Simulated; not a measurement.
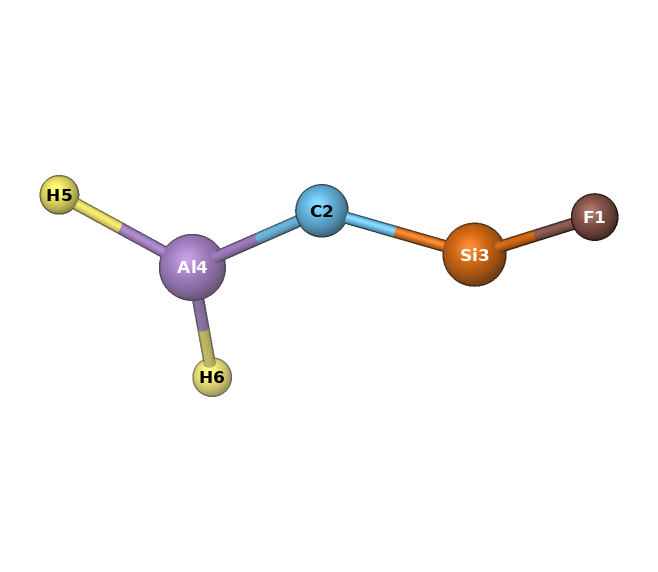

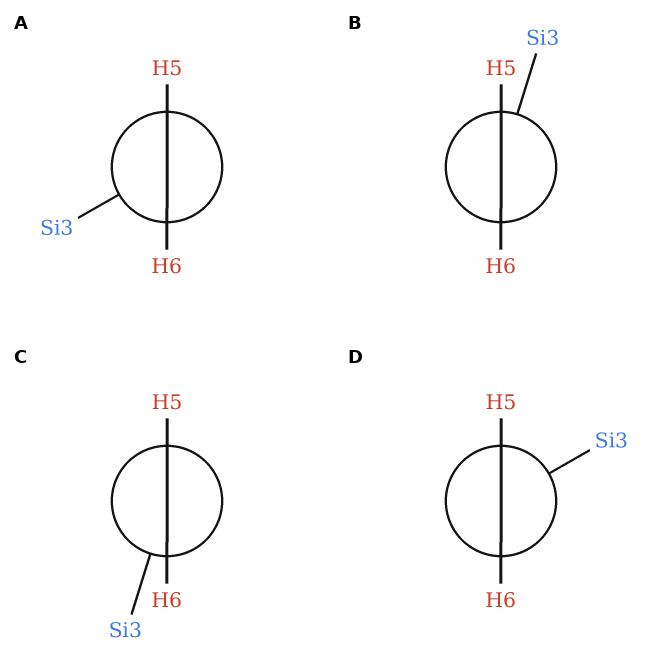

Depth is shown by fading: the farther an atom, the more it takes the colour of the background. Bonds that would overlap in a projection are set slightly apart. Computed geometry: PBE-D4/def2-SVP optimisation. No frequency run is at hand to confirm it as a minimum.

### Which Newman projection shows the view along Al4–C2, with Al4 in front?

C. The torsion angle H5–Al4–C2–Si3 is 180°, antiperiplanar (anti).

The calculation behind this (6 atoms in its input) took 27 s on 2 threads of Arm Neoverse V1. The host was shared, so the time is rough. The program was a development build.
